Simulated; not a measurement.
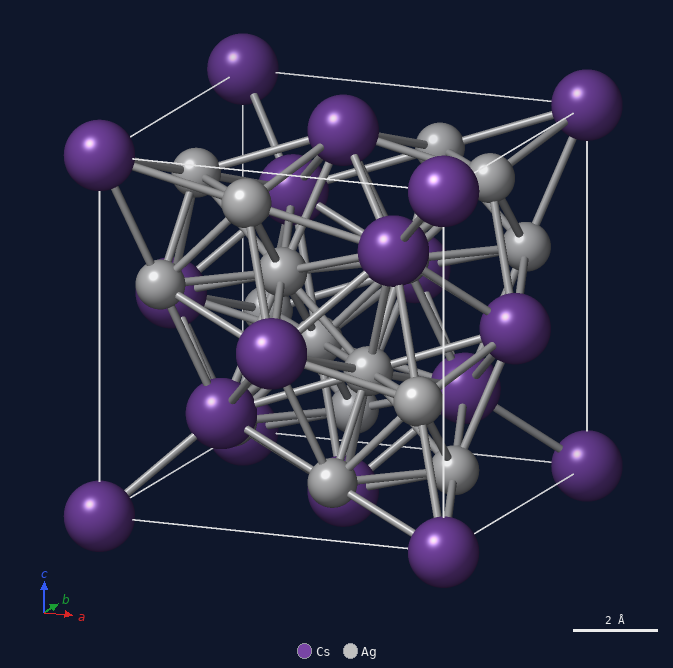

We look at a ball-and-stick model of the crystal slightly off an axis. Thin lines show the conventional unit cell, with boundary atoms drawn in all their periodic places. Cell: a = 8.91 Å, b = 8.91 Å, c = 8.91 Å, α = 90.00°, β = 90.00°, γ = 90.00°.

The starting point was a random cell made by a generator, so it need not be a real form of the compound. Earlier steps of the study, as a rule a relaxation of our own, may have changed the cell and positions, so they can lie some per cent off the listed ones. It was run through an electronic-structure code as a DFT input.

Explain the picture.

Answer. This is CsAg$_{2}$. Space group: Fd-3m (No. 227). Lattice: face-centred cubic. It belongs to the family called cubic Laves phase (C15, MgCu₂ type). Atoms per cell: 24 (8 Cs, 16 Ag). The coordination shell of Cs holds twelve Ag and four Cs (about 3.7 Å to Ag, 3.9 Å to Cs). Around each Ag lie six Cs and six Ag (about 3.7 Å to Cs, 3.2 Å to Ag). The bonds build a three-dimensional framework.

Method used: DFT PBE, scalar-relativistic, plane waves, PAW. It ran with a kinetic-energy cutoff of 420 eV, k-points about 0.15 Å⁻¹ apart, Gaussian smearing of 0.1 eV, no spin polarisation.

Is it conducting or gapped at this level?

Answer. A metal: bands cross the Fermi level.

How are the electrons shared out in a Bader analysis?

Answer. Cs +0.62 e; Ag -0.31 e.

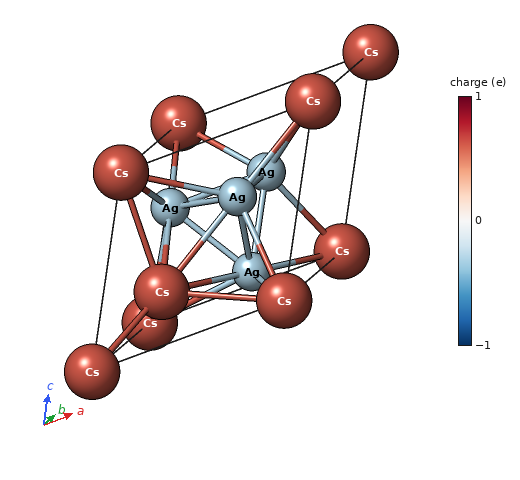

The atoms coloured by those charges. The run's cell of 6 atoms is drawn, so axes and origin can differ from the first picture.

Does this geometry sit at a stationary point of the energy?

Answer. Yes. All forces vanish to within 0.01 eV/Å. The pressure is 0.0 GPa, close to zero.

Cost: the PBE single point behind this (6 atoms in its input) took 45 s on one thread of AMD EPYC 9R14 (Zen 4), with a peak memory of 0.84 GiB. Launch command: `dft run input.yaml --threads 1 --pin off --max-ram 2560MiB --backend cpu --events-out ev --progress --plain --runs-dir out`. The host was shared, so the time is rough. The program was a development build.
